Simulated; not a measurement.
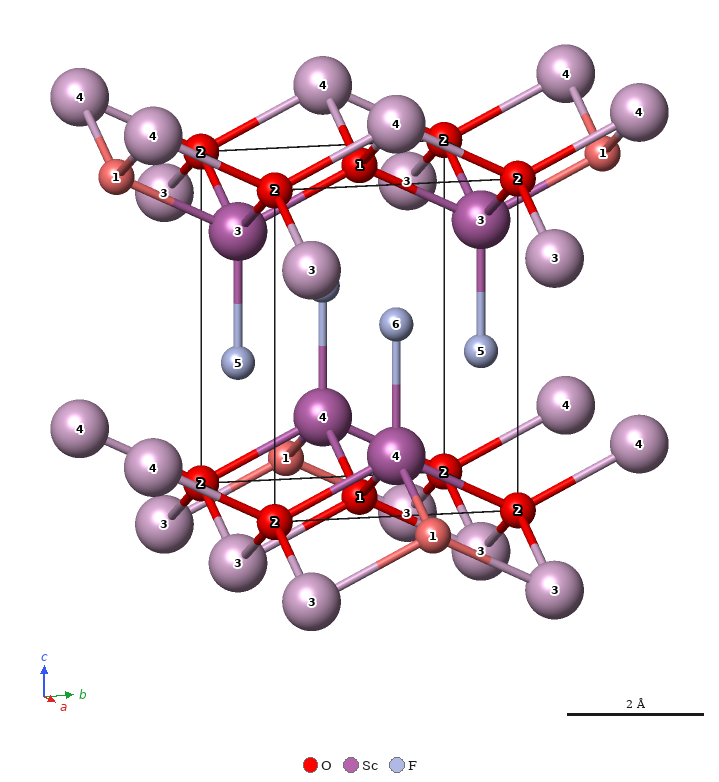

Fig. 1: The input geometry (ball-and-stick view of the cell of the calculation, seen slightly off an axis; neighbours outside the cell are drawn fainter; atoms are numbered from 1 in the order of the input). An atom can appear more than once, as a periodic image. Near neighbours in the periodic cell (some may lie outside the picture): O has 4 Sc at 2.07 Å; Sc has 1 F at 1.96 Å and 4 O at 2.07 Å; F has 1 Sc at 1.96 Å.

Run report: ScOF, geometry relaxation (part 1 of 2)

- system: ScOF (P4/nmm, 6 atoms in the cell)
- method: DFT, r2SCAN+rVV10, plane waves, PAW, no spin polarisation

The structure was built on a prototype by a generator; it need not be a known phase. The geometry comes from this level: PBEsol. Figures and captions count atoms from 1; the log counts them from 0 in places.

## The program's output
```
Engine: dft, x86_64-unknown-linux-gnu
Pseudopotentials: kind: paw
Pseudopotential: O, paw, valence charge 6, recommended cutoff 500 eV (meta_gga), O.paw
Pseudopotential: Sc, paw, valence charge 11, recommended cutoff 500 eV (meta_gga), Sc.paw
Pseudopotential: F, paw, valence charge 7, recommended cutoff 500 eV (meta_gga), F.paw
Functional definition: r2SCAN+rVV10
  parameter k0 = 0.174
  parameter k1 = 0.065
  parameter a1 = 4.9479
  exchange = r2scan_x(k0 = k0, k1 = k1, a1 = a1)
  correlation = r2scan_c + rvv10(11.95, 0.0093)
Crystal: 6 atoms, lattice volume = 69.033 Å³
Basis set: ecut = 500 eV, 1771 PW (Γ), exchange–correlation on 128×128×180 points (64 copies of the dense FFT grid, shifted against one another)
Bands: 30, of which v1, the nominal top of the filled ones, is band 24 counted from 1 (23 counted from 0)
Symmetry: 16 space group operations
Space group: P4/nmm (ITA 129), of the structure as read, at distance tolerance 4.1e-5 Å
k-points: 40 of 216
Non-local potential: O, projectors of the file, l = 0: 2, l = 1: 2, l = 2: 1
Non-local potential: Sc, projectors of the file, l = 0: 3, l = 1: 2, l = 2: 3, l = 3: 1
Non-local potential: F, projectors of the file, l = 0: 2, l = 1: 2, l = 2: 1
PAW form: soft (Blöchl's): semilocal exchange-correlation on the pseudo side does not see the compensation charge
rVV10 density: all electrons in the spheres
PAW frozen core: O, regenerated for the run's functional (the file was generated under x = pbe(κ = 0.804, μ = 0.2195149727645171), c = pbe(β = 0.06672455060314922))
PAW frozen core: Sc, regenerated for the run's functional (the file was generated under x = pbe(κ = 0.804, μ = 0.2195149727645171), c = pbe(β = 0.06672455060314922))
PAW frozen core: F, regenerated for the run's functional (the file was generated under x = pbe(κ = 0.804, μ = 0.2195149727645171), c = pbe(β = 0.06672455060314922))
PAW one-centre angular grid: O, 302 points (default); XC on 160 Gauss nodes
PAW one-centre angular grid: Sc, 590 points (default); XC on 160 Gauss nodes
PAW one-centre angular grid: F, 302 points (default); XC on 160 Gauss nodes
Initial density: superposition of atomic densities (neutral atoms: chi_scale 0, normalization atom), corrected by the library's trained network
Initial wavefunctions: pseudopotential atomic-orbital guess
Functional: x = r2scan, c = r2scan + rvv10(b = 11.95, C = 0.0093); τ floored in thin density (d = 2e-4 eV/Å³)
SCF iter   1: F=—  HF=-7047.933806 eV  |F-HF|=—  |Δ(HF+E_count)|=         —  Δρ=1.44e-2  dr2=1.54e-1  dr2_τ=2.55e-1  ethr=1.77e-3  ⟨swp⟩=5.0  Hψ=4809  notcnv=0  defer=3
preconditioner: auto → Resta (q_TF=auto, 2.568 Å⁻¹)  ε∞=3.5  [insulator: Δε(μ)=5.405 eV  Ē_g=18.798 eV  σ=0.030 eV  W_gap=1.00  n_scr=20 (ndim 8)  ℏωp=29.6 eV  f_vac=0.034  D(μ)=0.00/eV (n_scr^D=0)  ε∞_Penn≈3.5]
SCF iter   2: F=—  HF=-7048.052495 eV  |F-HF|=—  |Δ(HF+E_count)|=   1.19e-1  Δρ=6.02e-3  dr2=1.10e-2  dr2_τ=4.43e-3  ethr=3.21e-4  ⟨swp⟩=2.3  Hψ=2265  notcnv=0  defer=75
SCF iter   3: F=—  HF=-7048.051074 eV  |F-HF|=—  |Δ(HF+E_count)|=   1.42e-3  Δρ=2.33e-3  dr2=2.34e-3  dr2_τ=3.07e-4  ethr=2.30e-5  ⟨swp⟩=2.7  Hψ=2184  notcnv=0  defer=75
SCF iter   4: F=—  HF=-7048.050909 eV  |F-HF|=—  |Δ(HF+E_count)|=   1.65e-4  Δρ=5.24e-4  dr2=1.27e-4  dr2_τ=2.89e-5  ethr=4.87e-6  ⟨swp⟩=2.8  Hψ=2220  notcnv=0  defer=75
SCF iter   5: F=—  HF=-7048.050939 eV  |F-HF|=—  |Δ(HF+E_count)|=   3.01e-5  Δρ=2.11e-4  dr2=2.15e-5  dr2_τ=2.57e-6  ethr=2.65e-7  ⟨swp⟩=2.2  Hψ=1763  notcnv=0  defer=75
SCF iter   6: F=—  HF=-7048.050931 eV  |F-HF|=—  |Δ(HF+E_count)|=   7.74e-6  Δρ=5.66e-5  dr2=2.07e-6  dr2_τ=1.84e-7  ethr=4.48e-8  ⟨swp⟩=2.0  Hψ=1780  notcnv=0  defer=75
SCF iter   7: F=—  HF=-7048.050931 eV  |F-HF|=—  |Δ(HF+E_count)|=   1.71e-7  Δρ=1.80e-5  dr2=2.66e-7  dr2_τ=1.49e-8  ethr=4.31e-9  ⟨swp⟩=2.0  Hψ=1805  notcnv=0  defer=75
SCF iter   8: F=-7048.050931 eV  HF=-7048.050931 eV  |F-HF|=1.23e-9  |Δ(HF+E_count)|=   1.94e-8  Δρ=2.63e-6  dr2=4.28e-9  dr2_τ=4.81e-10  ethr=2.08e-10  ⟨swp⟩=7.4  Hψ=6565  notcnv=0
SCF 1 converged in 8 iterations: F = -7048.050931 eV  dr2 = 4.28e-9
  greatest PAW one-centre occupation: 0.998 electrons in one spin orbital (limit 2), on the Sc atom at site 3 (counted from 0), in its partial waves of l = 0
relax step   1: F+E_penalty+E_count = -7048.05093118 eV  Δ(F+E_penalty+E_count) = +0.000e0 eV  max|allowed force component| = 1.673e-1 eV/Å  Δτ_max = 0.0000 Å  P = +0.685 GPa  Ω = 69.033 Å³  (8 SCF iters, dr2 threshold 1.00e-7 eV, accepted)
Crystal: 6 atoms, lattice volume = 68.605 Å³
Basis set: ecut = 500 eV, 1761 PW (Γ), exchange–correlation on 128×128×180 points (64 copies of the dense FFT grid, shifted against one another)
rVV10 density: all electrons in the spheres
Initial density: handed on by an earlier stage of this run
Initial wavefunctions: those handed on with the density
iter 1 solved again at ethr=1.08e-5 eV; its pass at ethr=3.10e-3 eV (dr2=5.17e-3 eV) is discarded
SCF iter   1: F=—  HF=-7048.054352 eV  |F-HF|=—  |Δ(HF+E_count)|=         —  Δρ=4.39e-3  dr2=5.15e-3  dr2_τ=1.22e-1  ethr=1.08e-5  ⟨swp⟩=1.2  Hψ=6123  notcnv=0
preconditioner: auto → Resta (q_TF=auto, 2.571 Å⁻¹)  ε∞=3.6  [insulator: Δε(μ)=5.045 eV  Ē_g=18.538 eV  σ=0.030 eV  W_gap=1.00  n_scr=20 (ndim 8)  ℏωp=29.7 eV  f_vac=0.030  D(μ)=0.00/eV (n_scr^D=0)  ε∞_Penn≈3.6]
SCF iter   2: F=—  HF=-7048.051330 eV  |F-HF|=—  |Δ(HF+E_count)|=   3.02e-3  Δρ=1.94e-3  dr2=8.77e-4  dr2_τ=2.17e-4  ethr=1.07e-5  ⟨swp⟩=2.0  Hψ=2310  notcnv=0
SCF iter   3: F=—  HF=-7048.051357 eV  |F-HF|=—  |Δ(HF+E_count)|=   2.68e-5  Δρ=5.01e-4  dr2=9.26e-5  dr2_τ=1.87e-5  ethr=1.83e-6  ⟨swp⟩=2.0  Hψ=1783  notcnv=0
SCF iter   4: F=—  HF=-7048.051365 eV  |F-HF|=—  |Δ(HF+E_count)|=   8.11e-6  Δρ=1.94e-4  dr2=1.40e-5  dr2_τ=2.96e-6  ethr=1.93e-7  ⟨swp⟩=2.0  Hψ=1760  notcnv=0
SCF iter   5: F=—  HF=-7048.051369 eV  |F-HF|=—  |Δ(HF+E_count)|=   3.76e-6  Δρ=4.57e-5  dr2=9.80e-7  dr2_τ=1.36e-7  ethr=2.91e-8  ⟨swp⟩=2.4  Hψ=2016  notcnv=0
SCF iter   6: F=-7048.051369 eV  HF=-7048.051369 eV  |F-HF|=4.87e-8  |Δ(HF+E_count)|=   2.56e-7  Δρ=1.59e-5  dr2=1.10e-7  dr2_τ=1.68e-8  ethr=1.25e-9  ⟨swp⟩=8.1  Hψ=7191  notcnv=0
SCF 2 converged in 6 iterations: F = -7048.051369 eV  dr2 = 1.10e-7
relax step   2: F+E_penalty+E_count = -7048.05136882 eV  Δ(F+E_penalty+E_count) = -4.376e-4 eV  max|allowed force component| = 2.091e-1 eV/Å  Δτ_max = 0.0293 Å  P = +0.398 GPa  Ω = 68.605 Å³  energy of the carried Pulay correction = +3.673e-4 eV  (6 SCF iters, dr2 threshold 6.00e-7 eV, accepted)
Crystal: 6 atoms, lattice volume = 68.917 Å³
rVV10 density: all electrons in the spheres
iter 1 solved again at ethr=3.09e-6 eV; its pass at ethr=3.10e-3 eV (dr2=1.48e-3 eV) is discarded
SCF iter   1: F=—  HF=-7048.046453 eV  |F-HF|=—  |Δ(HF+E_count)|=         —  Δρ=2.10e-3  dr2=1.48e-3  dr2_τ=2.43e-2  ethr=3.09e-6  ⟨swp⟩=2.0  Hψ=6161  notcnv=0
preconditioner: auto → Resta (q_TF=auto, 2.569 Å⁻¹)  ε∞=3.6  [insulator: Δε(μ)=5.061 eV  Ē_g=18.529 eV  σ=0.030 eV  W_gap=1.00  n_scr=20 (ndim 8)  ℏωp=29.7 eV  f_vac=0.033  D(μ)=0.00/eV (n_scr^D=0)  ε∞_Penn≈3.6]
SCF iter   2: F=—  HF=-7048.053956 eV  |F-HF|=—  |Δ(HF+E_count)|=   7.50e-3  Δρ=9.82e-4  dr2=2.96e-4  dr2_τ=4.57e-5  ethr=3.08e-6  ⟨swp⟩=2.0  Hψ=2304  notcnv=0
SCF iter   3: F=—  HF=-7048.053934 eV  |F-HF|=—  |Δ(HF+E_count)|=   2.20e-5  Δρ=3.54e-4  dr2=6.74e-5  dr2_τ=1.03e-5  ethr=6.16e-7  ⟨swp⟩=2.0  Hψ=1802  notcnv=0
SCF iter   4: F=—  HF=-7048.053925 eV  |F-HF|=—  |Δ(HF+E_count)|=   8.49e-6  Δρ=1.06e-4  dr2=7.39e-6  dr2_τ=6.67e-7  ethr=1.40e-7  ⟨swp⟩=2.0  Hψ=1668  notcnv=0
SCF iter   5: F=—  HF=-7048.053926 eV  |F-HF|=—  |Δ(HF+E_count)|=   1.15e-6  Δρ=4.49e-5  dr2=1.00e-6  dr2_τ=1.30e-7  ethr=1.54e-8  ⟨swp⟩=2.1  Hψ=1760  notcnv=0
SCF iter   6: F=-7048.053926 eV  HF=-7048.053926 eV  |F-HF|=7.07e-8  |Δ(HF+E_count)|=   6.05e-8  Δρ=1.98e-5  dr2=1.71e-7  dr2_τ=2.93e-8  ethr=1.25e-9  ⟨swp⟩=8.0  Hψ=7206  notcnv=0
SCF 3 converged in 6 iterations: F = -7048.053926 eV  dr2 = 1.71e-7
relax step   3: F+E_penalty+E_count = -7048.05392617 eV  Δ(F+E_penalty+E_count) = -2.557e-3 eV  max|allowed force component| = 5.239e-2 eV/Å  Δτ_max = 0.0126 Å  P = +0.169 GPa  Ω = 68.917 Å³  energy of the carried Pulay correction = +9.907e-5 eV  (6 SCF iters, dr2 threshold 6.00e-7 eV, accepted)
Crystal: 6 atoms, lattice volume = 68.963 Å³
rVV10 density: all electrons in the spheres
iter 1 solved again at ethr=1.28e-7 eV; its pass at ethr=3.10e-3 eV (dr2=6.17e-5 eV) is discarded
SCF iter   1: F=—  HF=-7048.054209 eV  |F-HF|=—  |Δ(HF+E_count)|=         —  Δρ=2.31e-4  dr2=5.41e-5  dr2_τ=1.72e-4  ethr=1.28e-7  ⟨swp⟩=2.0  Hψ=6038  notcnv=0
preconditioner: auto → Resta (q_TF=auto, 2.568 Å⁻¹)  ε∞=3.6  [insulator: Δε(μ)=5.065 eV  Ē_g=18.519 eV  σ=0.030 eV  W_gap=1.00  n_scr=20 (ndim 8)  ℏωp=29.7 eV  f_vac=0.033  D(μ)=0.00/eV (n_scr^D=0)  ε∞_Penn≈3.6]
SCF iter   2: F=—  HF=-7048.054310 eV  |F-HF|=—  |Δ(HF+E_count)|=   1.01e-4  Δρ=1.34e-4  dr2=1.40e-5  dr2_τ=9.22e-7  ethr=1.13e-7  ⟨swp⟩=2.0  Hψ=1977  notcnv=0
SCF iter   3: F=—  HF=-7048.054307 eV  |F-HF|=—  |Δ(HF+E_count)|=   2.81e-6  Δρ=5.68e-5  dr2=3.40e-6  dr2_τ=2.53e-7  ethr=2.91e-8  ⟨swp⟩=2.2  Hψ=1870  notcnv=0
SCF iter   4: F=-7048.054307 eV  HF=-7048.054307 eV  |F-HF|=7.67e-9  |Δ(HF+E_count)|=   5.25e-7  Δρ=2.02e-5  dr2=2.68e-7  dr2_τ=2.63e-8  ethr=1.25e-9  ⟨swp⟩=6.2  Hψ=7466  notcnv=0
SCF 4 converged in 4 iterations: F = -7048.054307 eV  dr2 = 2.68e-7
relax step   4: F+E_penalty+E_count = -7048.05430676 eV  Δ(F+E_penalty+E_count) = -3.806e-4 eV  max|allowed force component| = 2.864e-2 eV/Å  Δτ_max = 0.0003 Å  P = +0.002 GPa  Ω = 68.963 Å³  energy of the carried Pulay correction = +6.026e-5 eV  (4 SCF iters, dr2 threshold 6.00e-7 eV, accepted)
Crystal: 6 atoms, lattice volume = 68.931 Å³
Basis set: ecut = 500 eV, 1787 PW (Γ), exchange–correlation on 128×128×180 points (64 copies of the dense FFT grid, shifted against one another)
rVV10 density: all electrons in the spheres
iter 1 solved again at ethr=3.83e-7 eV; its pass at ethr=3.10e-3 eV (dr2=1.84e-4 eV) is discarded
SCF iter   1: F=—  HF=-7048.054150 eV  |F-HF|=—  |Δ(HF+E_count)|=         —  Δρ=6.21e-4  dr2=1.45e-4  dr2_τ=2.06e-3  ethr=3.83e-7  ⟨swp⟩=2.0  Hψ=6140  notcnv=0
preconditioner: auto → Resta (q_TF=auto, 2.569 Å⁻¹)  ε∞=3.6  [insulator: Δε(μ)=5.069 eV  Ē_g=18.513 eV  σ=0.030 eV  W_gap=1.00  n_scr=20 (ndim 8)  ℏωp=29.7 eV  f_vac=0.032  D(μ)=0.00/eV (n_scr^D=0)  ε∞_Penn≈3.6]
SCF iter   2: F=—  HF=-7048.054692 eV  |F-HF|=—  |Δ(HF+E_count)|=   5.41e-4  Δρ=2.85e-4  dr2=2.78e-5  dr2_τ=5.07e-6  ethr=3.02e-7  ⟨swp⟩=2.0  Hψ=2147  notcnv=0
SCF iter   3: F=—  HF=-7048.054692 eV  |F-HF|=—  |Δ(HF+E_count)|=   5.09e-7  Δρ=7.99e-5  dr2=2.85e-6  dr2_τ=4.00e-7  ethr=5.79e-8  ⟨swp⟩=2.3  Hψ=2109  notcnv=0
SCF iter   4: F=—  HF=-7048.054693 eV  |F-HF|=—  |Δ(HF+E_count)|=   9.16e-7  Δρ=3.24e-5  dr2=5.12e-7  dr2_τ=7.53e-8  ethr=5.94e-9  ⟨swp⟩=2.0  Hψ=1839  notcnv=0
SCF iter   5: F=-7048.054693 eV  HF=-7048.054693 eV  |F-HF|=6.19e-9  |Δ(HF+E_count)|=   1.22e-7  Δρ=9.85e-6  dr2=3.59e-8  dr2_τ=5.14e-9  ethr=4.66e-10  ⟨swp⟩=8.0  Hψ=7062  notcnv=0
SCF 5 converged in 5 iterations: F = -7048.054693 eV  dr2 = 3.59e-8
relax step   5: F+E_penalty+E_count = -7048.05469312 eV  Δ(F+E_penalty+E_count) = -3.864e-4 eV  max|allowed force component| = 6.588e-3 eV/Å  Δτ_max = 0.0028 Å  P = -0.147 GPa  Ω = 68.931 Å³  energy of the carried Pulay correction = +8.706e-5 eV  (5 SCF iters, dr2 threshold 2.24e-7 eV, accepted)
Crystal: 6 atoms, lattice volume = 68.788 Å³
rVV10 density: all electrons in the spheres
iter 1 solved again at ethr=2.69e-7 eV; its pass at ethr=3.10e-3 eV (dr2=1.29e-4 eV) is discarded
SCF iter   1: F=—  HF=-7048.054529 eV  |F-HF|=—  |Δ(HF+E_count)|=         —  Δρ=5.06e-4  dr2=1.19e-4  dr2_τ=1.11e-3  ethr=2.69e-7  ⟨swp⟩=2.0  Hψ=6049  notcnv=0
preconditioner: auto → Resta (q_TF=auto, 2.569 Å⁻¹)  ε∞=3.6  [insulator: Δε(μ)=5.080 eV  Ē_g=18.518 eV  σ=0.030 eV  W_gap=1.00  n_scr=20 (ndim 8)  ℏωp=29.7 eV  f_vac=0.030  D(μ)=0.00/eV (n_scr^D=0)  ε∞_Penn≈3.6]
SCF iter   2: F=—  HF=-7048.054906 eV  |F-HF|=—  |Δ(HF+E_count)|=   3.77e-4  Δρ=2.27e-4  dr2=2.02e-5  dr2_τ=3.61e-6  ethr=2.48e-7  ⟨swp⟩=2.0  Hψ=2068  notcnv=0
SCF iter   3: F=—  HF=-7048.054903 eV  |F-HF|=—  |Δ(HF+E_count)|=   3.29e-6  Δρ=9.28e-5  dr2=4.96e-6  dr2_τ=5.93e-7  ethr=4.22e-8  ⟨swp⟩=2.8  Hψ=2137  notcnv=0
SCF iter   4: F=—  HF=-7048.054902 eV  |F-HF|=—  |Δ(HF+E_count)|=   5.05e-7  Δρ=2.57e-5  dr2=4.60e-7  dr2_τ=4.85e-8  ethr=1.03e-8  ⟨swp⟩=2.2  Hψ=1717  notcnv=0
SCF iter   5: F=—  HF=-7048.054902 eV  |F-HF|=—  |Δ(HF+E_count)|=   5.81e-9  Δρ=1.21e-5  dr2=8.36e-8  dr2_τ=1.02e-8  ethr=9.59e-10  ⟨swp⟩=2.5  Hψ=2004  notcnv=0
SCF iter   6: F=-7048.054902 eV  HF=-7048.054902 eV  |F-HF|=9.36e-10  |Δ(HF+E_count)|=   1.10e-8  Δρ=4.10e-6  dr2=5.98e-9  dr2_τ=9.57e-10  ethr=1.48e-10  ⟨swp⟩=7.0  Hψ=6493  notcnv=0
SCF 6 converged in 6 iterations: F = -7048.054902 eV  dr2 = 5.98e-9
relax step   6: F+E_penalty+E_count = -7048.05490207 eV  Δ(F+E_penalty+E_count) = -2.090e-4 eV  max|allowed force component| = 3.532e-3 eV/Å  Δτ_max = 0.0021 Å  P = +0.054 GPa  Ω = 68.788 Å³  energy of the carried Pulay correction = +2.098e-4 eV  (6 SCF iters, dr2 threshold 7.12e-8 eV, accepted)
Crystal: 6 atoms, lattice volume = 68.806 Å³
rVV10 density: all electrons in the spheres
iter 1 solved again at ethr=8.98e-9 eV; its pass at ethr=3.10e-3 eV (dr2=4.31e-6 eV) is discarded
SCF iter   1: F=—  HF=-7048.054888 eV  |F-HF|=—  |Δ(HF+E_count)|=         —  Δρ=6.24e-5  dr2=3.91e-6  dr2_τ=8.24e-6  ethr=8.98e-9  ⟨swp⟩=2.0  Hψ=6015  notcnv=0
preconditioner: auto → Resta (q_TF=auto, 2.569 Å⁻¹)  ε∞=3.6  [insulator: Δε(μ)=5.076 eV  Ē_g=18.517 eV  σ=0.030 eV  W_gap=1.00  n_scr=20 (ndim 8)  ℏωp=29.7 eV  f_vac=0.031  D(μ)=0.00/eV (n_scr^D=0)  ε∞_Penn≈3.6]
SCF iter   2: F=—  HF=-7048.054891 eV  |F-HF|=—  |Δ(HF+E_count)|=   3.28e-6  Δρ=2.73e-5  dr2=5.98e-7  dr2_τ=8.20e-8  ethr=8.14e-9  ⟨swp⟩=2.0  Hψ=1822  notcnv=0
SCF iter   3: F=—  HF=-7048.054891 eV  |F-HF|=—  |Δ(HF+E_count)|=   1.71e-7  Δρ=1.04e-5  dr2=1.81e-7  dr2_τ=8.20e-9  ethr=1.25e-9  ⟨swp⟩=2.4  Hψ=2061  notcnv=0
SCF iter   4: F=-7048.054891 eV  HF=-7048.054891 eV  |F-HF|=2.51e-9  |Δ(HF+E_count)|=   6.23e-8  Δρ=3.96e-6  dr2=1.12e-8  dr2_τ=1.11e-9  ethr=2.90e-11  ⟨swp⟩=5.6  Hψ=7028  notcnv=0
SCF 7 converged in 4 iterations: F = -7048.054891 eV  dr2 = 1.12e-8
relax step   7: F+E_penalty+E_count = -7048.05489116 eV  Δ(F+E_penalty+E_count) = +1.091e-5 eV  max|allowed force component| = 1.466e-4 eV/Å  Δτ_max = 0.0002 Å  P = +0.001 GPa  Ω = 68.806 Å³  energy of the carried Pulay correction = +1.944e-4 eV  (4 SCF iters, dr2 threshold 1.39e-8 eV, accepted)
rVV10 density: all electrons in the spheres
Initial wavefunctions: pseudopotential atomic-orbital guess (no wavefunctions were taken with the density)
iter 1 solved again at ethr=9.52e-9 eV; its pass at ethr=3.10e-3 eV (dr2=4.57e-6 eV) is discarded
SCF iter   1: F=—  HF=-7048.054721 eV  |F-HF|=—  |Δ(HF+E_count)|=         —  Δρ=2.56e-5  dr2=5.04e-8  dr2_τ=2.27e-7  ethr=9.52e-9  ⟨swp⟩=3.3  Hψ=8348  notcnv=0
preconditioner: auto → Resta (q_TF=auto, 2.569 Å⁻¹)  ε∞=3.6  [insulator: Δε(μ)=5.077 eV  Ē_g=18.517 eV  σ=0.030 eV  W_gap=1.00  n_scr=20 (ndim 8)  ℏωp=29.7 eV  f_vac=0.031  D(μ)=0.00/eV (n_scr^D=0)  ε∞_Penn≈3.6]
SCF iter   2: F=—  HF=-7048.054722 eV  |F-HF|=—  |Δ(HF+E_count)|=   5.58e-7  Δρ=1.31e-5  dr2=1.54e-8  dr2_τ=3.89e-8  ethr=1.05e-10  ⟨swp⟩=2.0  Hψ=1764  notcnv=0
SCF iter   3: F=—  HF=-7048.054722 eV  |F-HF|=—  |Δ(HF+E_count)|=   6.28e-8  Δρ=2.84e-6  dr2=3.89e-9  dr2_τ=7.39e-10  ethr=3.20e-11  ⟨swp⟩=2.0  Hψ=1840  notcnv=0
SCF iter   4: F=—  HF=-7048.054722 eV  |F-HF|=—  |Δ(HF+E_count)|=  5.21e-10  Δρ=5.96e-7  dr2=1.88e-10  dr2_τ=3.09e-11  ethr=8.09e-12  ⟨swp⟩=2.0  Hψ=1760  notcnv=0
SCF iter   5: F=-7048.054722 eV  HF=-7048.054722 eV  |F-HF|=8.19e-12  |Δ(HF+E_count)|=  3.64e-11  Δρ=2.54e-7  dr2=2.84e-11  dr2_τ=3.22e-12  ethr=1.00e-12  ⟨swp⟩=5.8  Hψ=5159  notcnv=0
SCF 8 converged in 5 iterations: F = -7048.054722 eV  dr2 = 2.84e-11
relax step   8: F+E_penalty+E_count = -7048.05472177 eV  Δ(F+E_penalty+E_count) = +1.694e-4 eV  max|allowed force component| = 5.441e-5 eV/Å  Δτ_max = 0.0000 Å  P = +0.003 GPa  Ω = 68.806 Å³  stress off target by 3.72e-3 GPa  SCF on the basis re-selected at this cell (its energy is not comparable with the rows above)  (5 SCF iters)
```

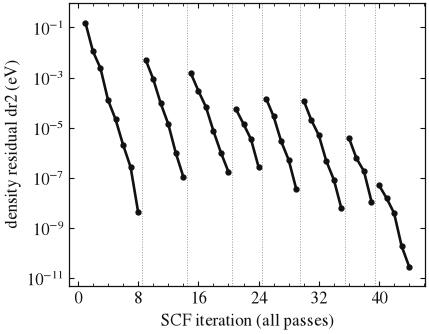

Fig. 2: Convergence of the self-consistent field: density residual dr2 against the SCF iteration. The dotted lines part the SCF passes of the relaxation: geometry steps, rejected trials and re-solves on a re-selected basis. The 8 passes take 4 to 8 iterations each, 44 in all.

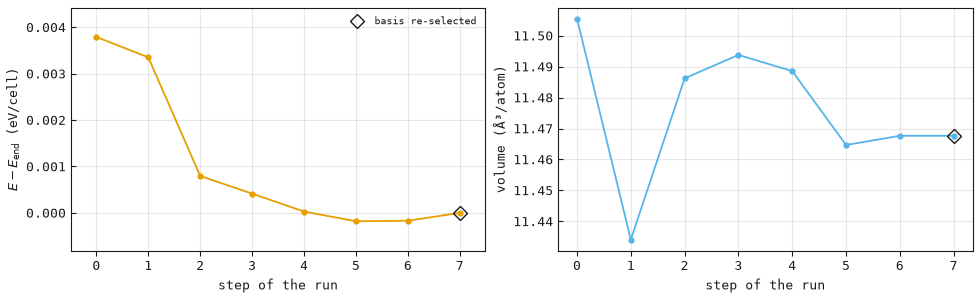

Fig. 3: Progress of the relaxation, step by step (the first geometry is step 0 here and step 1 in the log).

The r2SCAN+rVV10 relaxation behind this (6 atoms in its input) took 45 s (wall time) on 2 threads of Intel Xeon Platinum 8488C (Sapphire Rapids), with a peak memory of 0.68 GiB. The command was `dft run input.yaml --threads 2 --pin off --max-ram 2211MiB --backend cpu --events-out ev --progress --plain --runs-dir out`. The host was shared, and the program was a development build.
